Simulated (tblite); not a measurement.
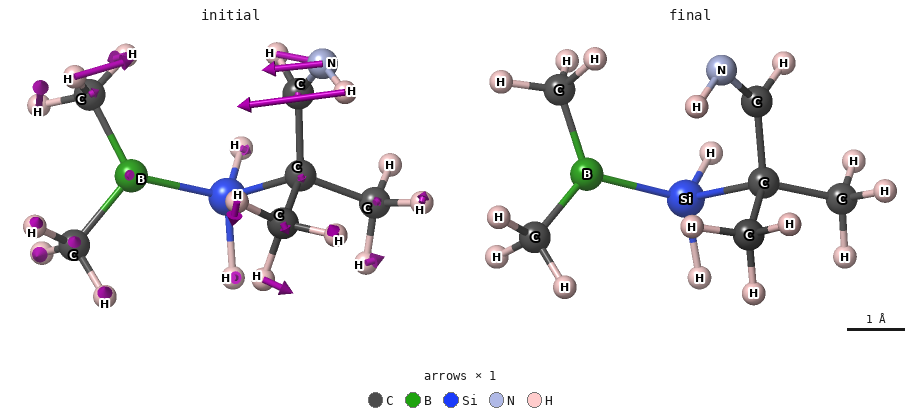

The structure of C$_{6}$H$_{16}$BNSi before (left) and after (right) a relaxation, at one scale. The purple arrows give the displacements, at their true length.

A ball-and-stick model, seen at a tilt.

All numbers below come from GFN2-xTB geometry optimisation, gas phase in tblite 0.8.0. 

**What changed between the two?**

The largest move after the best rigid fit is that of an H atom, 1.95 Å. By element the largest moves are H 1.95 Å, N 1.09 Å, C 0.29 Å, B 0.18 Å, Si 0.10 Å. Among the contacts that change: C–Si 1.890 → 1.956 Å, B–C 1.614 → 1.572 Å, C–H 1.127 → 1.089 Å, C–C 1.496 → 1.527 Å. Among the angles between lasting bonds that change: C–N–H 125.7° → 114.7°, H–Si–H 115.2° → 104.2°, B–C–H 104.3° → 115.0°. Among other motions, groups turn about C–C by about 60°, C–C by about 25°. After 217 geometry steps the energy has fallen by 1.213 eV. The run took 4.1 s on 1 thread of Arm Neoverse N1, on a shared host.
